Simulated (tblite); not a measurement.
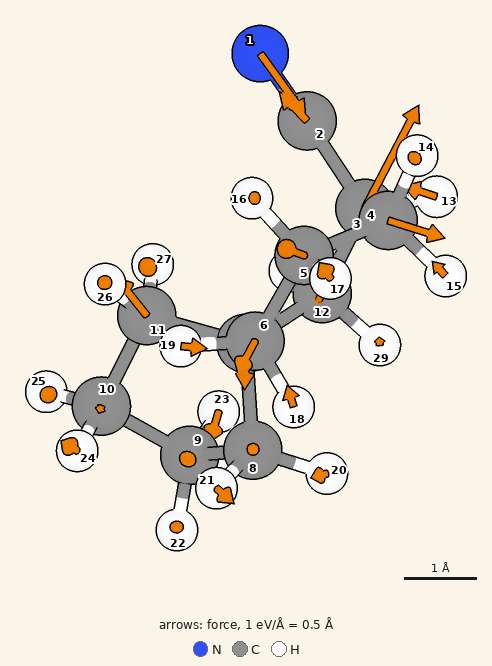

Starting geometry of C$_{11}$H$_{17}$N with the computed forces as orange arrows. Style: ball-and-stick. Shown from a free direction.

Level of theory: GFN2-xTB geometry optimisation, gas phase (tblite 0.8.0). 

### What follows when this structure is relaxed?

It isn't relaxed: the largest force vector, on a C atom, is 3.35 eV/Å. The final displacements have little in common with the starting forces (cosine between the two patterns 0.14). Over 135 geometry steps the energy falls by 1.153 eV. An H atom moves most after the best rigid fit: 0.71 Å. Largest moves by element: H 0.71 Å, N 0.42 Å, C 0.35 Å. Some distances before and after: C–C 1.469 → 1.536 Å, C–C 1.491 → 1.535 Å, C–H 1.141 → 1.099 Å, C–C 1.478 → 1.443 Å. Bond angles that change, for instance: C–C–C 116.4° → 108.9°, H–C–H 114.5° → 107.7°, H–C–H 114.9° → 108.4°. Among other motions, torsion angles change about C–C by about 30°, C–C by about 25°, C–C by about 25°.

Timing: the GFN2-xTB geometry optimisation behind this (29 atoms in its input) took 1.8 s on 2 threads of Intel Xeon Platinum 8488C, with a peak memory of 0.18 GiB. The host was shared, so the time is rough.
